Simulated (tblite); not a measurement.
# Geometry relaxation of C7H13GaS (part 1 of 3)

C7H13GaS, computed with GFN2-xTB geometry optimisation, gas phase (tblite 0.8.0).

It belongs to a series of runs on one base structure; here: H on Ga replaced by isopropenyl.

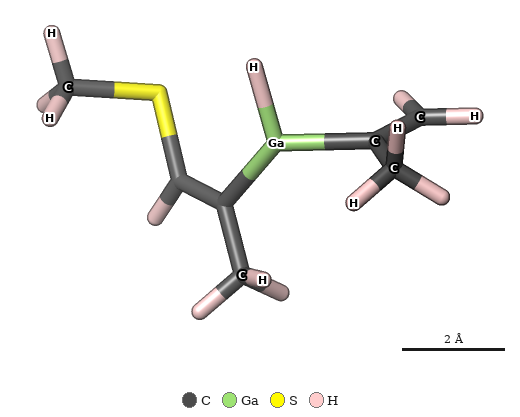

*The structure as given in the input (stick view, seen at a tilt). Sticks mark near contacts.*

Bond lengths as drawn: C–C 1.32 to 1.48 Å, C–Ga 1.99 to 2.06 Å, C–H 1.07 to 1.12 Å, C–S 1.80 to 1.82 Å and Ga–H 1.63 Å.

The input:
```
{"job": {"kind": "relax", "xc": "GFN2-xTB", "basis": "xTB"}, "charge": 0, "multiplicity": 1}
C     -2.595300    -0.153300     2.016900
C     -2.454300    -0.015000     0.692100
C     -3.545900    -0.214600    -0.271100
Ga    -0.724900     0.458000    -0.169000
C      0.981800    -0.692600    -0.320200
C      0.643500    -2.012100    -0.886100
C      2.188900    -0.280300     0.013000
S      2.542400     1.344900     0.694400
C      3.760800     2.094700    -0.434200
H     -3.562100    -0.410300     2.483000
H     -1.737800     0.009000     2.634700
H     -4.184000    -1.058200     0.066700
H     -3.128900    -0.472600    -1.260800
H     -4.142500     0.708600    -0.429800
H     -0.761000     2.083800    -0.060500
H      0.552700    -2.797600    -0.087200
H     -0.316300    -1.918300    -1.420800
H      1.383600    -2.418800    -1.606200
H      3.006600    -0.975500    -0.113800
H      3.520800     1.907200    -1.499900
H      4.732700     1.631200    -0.165900
H      3.828700     3.201000    -0.277100
```

The first line tells a small driver script what to run in tblite; the rest is the geometry in Å.

Hardware: 1 CPU thread, shared host.

Run as:
```bash
OMP_NUM_THREADS=1 python <driver script> task.json out
```

The program's output:
```
step      E/eV     max force
  0    -705.31872    1.658
  1    -705.49977    1.378
  2    -705.59546    1.113
  3    -705.69489    0.879
  4    -705.82113    0.843
  5    -705.88153    0.758
  6    -705.91217    0.485
  7    -705.93112    0.340
  8    -705.94519    0.278
  9    -705.95499    0.353
 10    -705.96467    0.339
 11    -705.97654    0.343
 12    -705.98838    0.288
 13    -705.99807    0.233
 14    -706.00637    0.297
 15    -706.01469    0.263
 16    -706.02263    0.192
 17    -706.02981    0.182
 18    -706.03528    0.150
 19    -706.03955    0.164
 20    -706.04359    0.153
 21    -706.04708    0.141
 22    -706.04990    0.117
 23    -706.05260    0.130
 24    -706.05560    0.151
 25    -706.05910    0.183
 26    -706.06308    0.157
 27    -706.06732    0.134
 28    -706.07173    0.136
 29    -706.07601    0.189
 30    -706.07959    0.180
 31    -706.08266    0.125
 32    -706.08578    0.112
 33    -706.08954    0.141
 34    -706.09431    0.157
 35    -706.09962    0.171
 36    -706.10526    0.191
 37    -706.11147    0.198
 38    -706.11814    0.198
 39    -706.12442    0.226
 40    -706.13023    0.188
 41    -706.13654    0.189
 42    -706.14402    0.267
 43    -706.15111    0.295
 44    -706.16182    0.326
 45    -706.17270    0.249
 46    -706.18220    0.229
 47    -706.19000    0.249
 48    -706.19864    0.218
 49    -706.20355    0.171
 50    -706.20668    0.171
 51    -706.21074    0.167
 52    -706.21729    0.122
 53    -706.22156    0.134
 54    -706.22589    0.120
 55    -706.22977    0.132
 56    -706.23327    0.125
 57    -706.23700    0.118
 58    -706.24036    0.133
 59    -706.24413    0.181
 60    -706.24941    0.201
 61    -706.25638    0.179
 62    -706.26460    0.165
 63    -706.27400    0.244
 64    -706.28565    0.314
 65    -706.30089    0.328
 66    -706.32106    0.370
 67    -706.34215    0.468
 68    -706.35358    0.455
 69    -706.37716    0.324
 70    -706.39117    0.231
 71    -706.40192    0.255
 72    -706.41068    0.245
 73    -706.41824    0.155
 74    -706.42445    0.107
 75    -706.42726    0.104
 76    -706.42985    0.111
 77    -706.43188    0.111
 78    -706.43446    0.092
 79    -706.43722    0.088
 80    -706.43982    0.108
 81    -706.44270    0.106
 82    -706.44629    0.147
 83    -706.45070    0.148
 84    -706.45576    0.153
 85    -706.45958    0.130
 86    -706.46173    0.088
 87    -706.46350    0.080
 88    -706.46567    0.097
 89    -706.46782    0.100
 90    -706.46986    0.105
 91    -706.47191    0.106
 92    -706.47427    0.101
 93    -706.47713    0.119
 94    -706.48023    0.115
 95    -706.48304    0.098
 96    -706.48515    0.090
 97    -706.48679    0.129
 98    -706.48839    0.098
 99    -706.49023    0.125
100    -706.49255    0.126
101    -706.49526    0.122
102    -706.49787    0.092
103    -706.50080    0.096
104    -706.50412    0.109
105    -706.50627    0.161
106    -706.50967    0.128
107    -706.51157    0.098
108    -706.51400    0.087
109    -706.51531    0.078
110    -706.51799    0.072
111    -706.51928    0.069
112    -706.52014    0.053
113    -706.52069    0.056
114    -706.52115    0.053
115    -706.52157    0.045
116    -706.52192    0.044
117    -706.52227    0.042
118    -706.52260    0.036
119    -706.52296    0.041
120    -706.52340    0.040
121    -706.52393    0.044
122    -706.52446    0.054
123    -706.52493    0.054
124    -706.52535    0.050
125    -706.52583    0.044
126    -706.52649    0.055
127    -706.52725    0.054
128    -706.52794    0.059
129    -706.52852    0.067
130    -706.52908    0.048
131    -706.52966    0.052
132    -706.53026    0.055
133    -706.53081    0.066
134    -706.53137    0.061
135    -706.53207    0.062
136    -706.53303    0.076
137    -706.53418    0.062
138    -706.53527    0.061
139    -706.53619    0.061
140    -706.53719    0.054
141    -706.53791    0.048
142    -706.53839    0.044
143    -706.53862    0.031
144    -706.53880    0.031
145    -706.53892    0.024
146    -706.53903    0.021
147    -706.53914    0.021
148    -706.53926    0.020
149    -706.53939    0.020
150    -706.53952    0.022
151    -706.53965    0.025
152    -706.53976    0.020
153    -706.53987    0.018
154    -706.53999    0.019
155    -706.54009    0.023
156    -706.54019    0.025
157    -706.54029    0.026
158    -706.54038    0.023
159    -706.54050    0.020
160    -706.54063    0.030
161    -706.54079    0.034
162    -706.54100    0.033
163    -706.54128    0.036
164    -706.54163    0.038
165    -706.54203    0.045
166    -706.54241    0.047
167    -706.54278    0.050
168    -706.54312    0.050
169    -706.54347    0.045
170    -706.54380    0.055
171    -706.54416    0.048
172    -706.54455    0.041
173    -706.54505    0.053
174    -706.54557    0.061
175    -706.54618    0.057
176    -706.54666    0.046
177    -706.54696    0.050
178    -706.54723    0.040
179    -706.54745    0.030
180    -706.54769    0.029
181    -706.54786    0.024
182    -706.54797    0.020
183    -706.54806    0.020
184    -706.54815    0.019
185    -706.54826    0.022
186    -706.54840    0.025
187    -706.54856    0.028
188    -706.54879    0.035
189    -706.54912    0.041
190    -706.54968    0.062
191    -706.55044    0.068
192    -706.55146    0.108
193    -706.55238    0.078
194    -706.55373    0.071
195    -706.55517    0.079
196    -706.55751    0.164
197    -706.55905    0.126
198    -706.56005    0.124
199    -706.56078    0.082
200    -706.56179    0.091
201    -706.56252    0.076
202    -706.56323    0.064
203    -706.56370    0.051
204    -706.56392    0.055
205    -706.56414    0.034
206    -706.56441    0.030
207    -706.56456    0.038
208    -706.56476    0.037
209    -706.56500    0.039
210    -706.56524    0.054
211    -706.56554    0.064
212    -706.56593    0.064
213    -706.56637    0.076
214    -706.56684    0.061
215    -706.56718    0.064
216    -706.56754    0.033
217    -706.56775    0.039
218    -706.56791    0.030
219    -706.56814    0.028
220    -706.56830    0.024
221    -706.56839    0.025
222    -706.56847    0.032
223    -706.56855    0.026
224    -706.56863    0.022
225    -706.56869    0.018
226    -706.56872    0.018
227    -706.56876    0.018
228    -706.56880    0.025
229    -706.56885    0.027
230    -706.56891    0.023
231    -706.56898    0.018
232    -706.56905    0.021
233    -706.56916    0.027
234    -706.56930    0.033
235    -706.56946    0.027
236    -706.56958    0.025
237    -706.56967    0.027
238    -706.56976    0.028
239    -706.56989    0.027
240    -706.57007    0.032
241    -706.57026    0.031
242    -706.57042    0.032
243    -706.57063    0.039
244    -706.57085    0.045
245    -706.57114    0.049
246    -706.57135    0.046
247    -706.57162    0.056
248    -706.57195    0.047
249    -706.57245    0.042
250    -706.57270    0.046
251    -706.57277    0.071
252    -706.57316    0.032
253    -706.57333    0.024
254    -706.57363    0.030
255    -706.57374    0.038
256    -706.57389    0.037
257    -706.57399    0.028
258    -706.57409    0.022
259    -706.57418    0.025
260    -706.57431    0.026
261    -706.57447    0.028
262    -706.57459    0.039
263    -706.57470    0.026
264    -706.57480    0.024
265    -706.57496    0.027
266    -706.57504    0.027
267    -706.57519    0.023
268    -706.57530    0.022
269    -706.57540    0.029
270    -706.57545    0.034
271    -706.57555    0.034
272    -706.57566    0.030
273    -706.57578    0.012
274    -706.57591    0.025
275    -706.57597    0.014
276    -706.57600    0.013
277    -706.57603    0.011
278    -706.57604    0.007
```

Trajectory as extended XYZ (Å, eV, eV/Å), 22 of the 279 frames kept, from step=0 to step=278:
```
22
Properties=species:S:1:pos:R:3:forces:R:3 step=0 energy=-705.31872
C    -2.5953   -0.1533    2.0169   -0.6780  -0.0920  -0.7130
C    -2.4543   -0.0150    0.6921    0.6380  -0.3910   1.0100
C    -3.5459   -0.2146   -0.2711   -1.3600  -0.4860  -0.7900
Ga   -0.7249    0.4580   -0.1690    0.8260   1.0410   0.8330
C     0.9818   -0.6926   -0.3202   -0.8520   1.1760  -0.0530
C     0.6435   -2.0121   -0.8861    0.0930  -1.6450  -0.1830
C     2.1889   -0.2803    0.0130    0.5980   0.1570  -0.2250
S     2.5424    1.3449    0.6944   -0.7410  -0.2200   0.0570
C     3.7608    2.0947   -0.4342    0.8470   0.1010  -0.4660
H    -3.5621   -0.4103    2.4830    0.5720   0.2110  -0.1620
H    -1.7378    0.0090    2.6347    0.1230  -0.0470   0.4350
H    -4.1840   -1.0582    0.0667   -0.0680   0.6140  -0.3040
H    -3.1289   -0.4726   -1.2608   -0.1920  -0.0430   0.1520
H    -4.1425    0.7086   -0.4298    0.1590  -0.5410   0.2770
H    -0.7610    2.0838   -0.0605    0.3610  -0.0410  -0.4100
H     0.5527   -2.7976   -0.0872   -0.1220   0.6710  -0.5500
H    -0.3163   -1.9183   -1.4208    0.1050  -0.3340   0.1840
H     1.3836   -2.4188   -1.6062   -0.1480   0.3390   0.3500
H     3.0066   -0.9755   -0.1138    0.5500   0.2180   0.1200
H     3.5208    1.9072   -1.4999    0.0280   0.0160   0.7210
H     4.7327    1.6312   -0.1659   -0.4380   0.3880  -0.3910
H     3.8287    3.2010   -0.2771   -0.2990  -1.0910   0.1060
22
Properties=species:S:1:pos:R:3:forces:R:3 step=13 energy=-705.99807
C    -2.6020   -0.1831    1.9944    0.0210   0.0290  -0.0700
C    -2.4061   -0.0715    0.6800    0.2030   0.1030  -0.0480
C    -3.5571   -0.2631   -0.2813    0.0540   0.0300   0.0230
Ga   -0.5794    0.6699    0.0670   -0.0480  -0.2180  -0.0310
C     0.9431   -0.6425   -0.3675    0.0800   0.0200  -0.0510
C     0.6368   -2.0209   -0.8922    0.0310   0.0100   0.0300
C     2.1846   -0.2650   -0.0670    0.0210   0.0930  -0.0210
S     2.4328    1.3290    0.6708   -0.1240  -0.1060  -0.0010
C     3.7239    2.0306   -0.4234   -0.0670  -0.0670   0.0900
H    -3.5684   -0.4212    2.4305    0.1280  -0.0960  -0.0130
H    -1.7761   -0.0254    2.6810   -0.1260  -0.0180   0.0640
H    -4.2430   -1.0366    0.0635   -0.0450   0.0860   0.0870
H    -3.2172   -0.5348   -1.2814    0.1190   0.0050   0.0110
H    -4.0919    0.6837   -0.3614   -0.1030  -0.0190  -0.0410
H    -0.5452    2.2214   -0.2360    0.0720   0.0420  -0.0600
H     0.5606   -2.7123   -0.0499   -0.0730  -0.0210  -0.0680
H    -0.3142   -2.0173   -1.4318    0.0090  -0.0220   0.0910
H     1.4167   -2.3878   -1.5636    0.0080   0.0520   0.0850
H     3.0930   -0.8537   -0.1862   -0.1460   0.0640  -0.0640
H     3.4747    1.8524   -1.4642   -0.0950   0.0310   0.0310
H     4.6777    1.5753   -0.1781    0.0430  -0.0090   0.0090
H     3.7462    3.0923   -0.2047    0.0390   0.0100  -0.0550
22
Properties=species:S:1:pos:R:3:forces:R:3 step=26 energy=-706.06308
C    -2.5667   -0.2060    1.9942   -0.0080   0.0100   0.0180
C    -2.3743    0.0406    0.7000   -0.1230  -0.0670  -0.0060
C    -3.5140   -0.2153   -0.2600   -0.0100  -0.0090  -0.0790
Ga   -0.5650    0.7024    0.0467    0.0760   0.0660  -0.0120
C     0.9037   -0.6481   -0.3620    0.0030  -0.0610  -0.0370
C     0.6308   -2.0328   -0.8742   -0.0150  -0.0580  -0.0350
C     2.1433   -0.2302   -0.1163   -0.0160  -0.0170   0.0450
S     2.3615    1.3115    0.7029    0.0730   0.1260   0.0590
C     3.6613    2.0153   -0.3801   -0.0440  -0.0310   0.0150
H    -3.5130   -0.5819    2.3662    0.0310  -0.0220   0.0780
H    -1.7970   -0.0229    2.7321    0.0250  -0.0170   0.0280
H    -4.2017   -0.9656    0.1345   -0.0010   0.0840   0.0300
H    -3.1488   -0.5603   -1.2280    0.0880  -0.0130  -0.0380
H    -4.0721    0.7070   -0.4358    0.0450   0.0040   0.0320
H    -0.3990    2.2130   -0.3933   -0.0290   0.0140  -0.0780
H     0.5334   -2.7179   -0.0320   -0.0280  -0.0250   0.0550
H    -0.3033   -2.0649   -1.4355   -0.0600   0.0420  -0.0140
H     1.4369   -2.3961   -1.5099    0.0820  -0.0060  -0.0180
H     3.0656   -0.7683   -0.3045   -0.0330  -0.0820  -0.0240
H     3.3585    1.8423   -1.4075    0.0350   0.1110  -0.0290
H     4.6064    1.5213   -0.1699   -0.0340  -0.0040   0.0120
H     3.7431    3.0763   -0.1692   -0.0560  -0.0430   0.0000
22
Properties=species:S:1:pos:R:3:forces:R:3 step=40 energy=-706.13023
C    -2.4669   -0.2653    2.0538   -0.0300   0.0400  -0.0330
C    -2.3315    0.1276    0.7906    0.1390   0.0670  -0.0490
C    -3.3997   -0.1231   -0.2479    0.0760  -0.0170   0.0300
Ga   -0.5461    0.7817    0.0159    0.0790  -0.0710  -0.0100
C     0.8326   -0.6890   -0.3477   -0.0490   0.0000  -0.0700
C     0.5827   -2.0753   -0.8616    0.0250  -0.0180  -0.0580
C     2.0786   -0.2785   -0.1203   -0.0630  -0.0340   0.1100
S     2.2598    1.2704    0.7103   -0.0150  -0.0660   0.0420
C     3.5299    2.0536   -0.3381    0.0890   0.0540  -0.0560
H    -3.3499   -0.7780    2.4155   -0.0670   0.0230   0.0010
H    -1.7102   -0.0614    2.8028    0.0210  -0.0470  -0.0850
H    -4.2036   -0.7581    0.1276    0.0080   0.0730   0.0570
H    -2.9457   -0.6067   -1.1170    0.0000  -0.0330  -0.0330
H    -3.8211    0.8232   -0.5975    0.0320  -0.0190   0.0830
H    -0.4100    2.1175   -0.8461   -0.0560  -0.0480   0.0150
H     0.4045   -2.7594   -0.0287   -0.0680   0.0720  -0.0340
H    -0.2890   -2.0888   -1.5166   -0.0140  -0.0510   0.0280
H     1.4556   -2.4304   -1.4095   -0.0040  -0.1160  -0.0440
H     2.9779   -0.8614   -0.3008    0.0160   0.1690   0.0810
H     3.2200    2.0406   -1.3773   -0.0960   0.0170  -0.0110
H     4.4602    1.5087   -0.2162    0.0270  -0.0570   0.0120
H     3.6615    3.0716    0.0071   -0.0490   0.0640   0.0240
```

The GFN2-xTB geometry optimisation behind this (22 atoms in its input) took 9.3 s on one thread of Intel Xeon at 2.5 GHz, with a peak memory of 0.18 GiB. The machine was shared, so the time is rough.
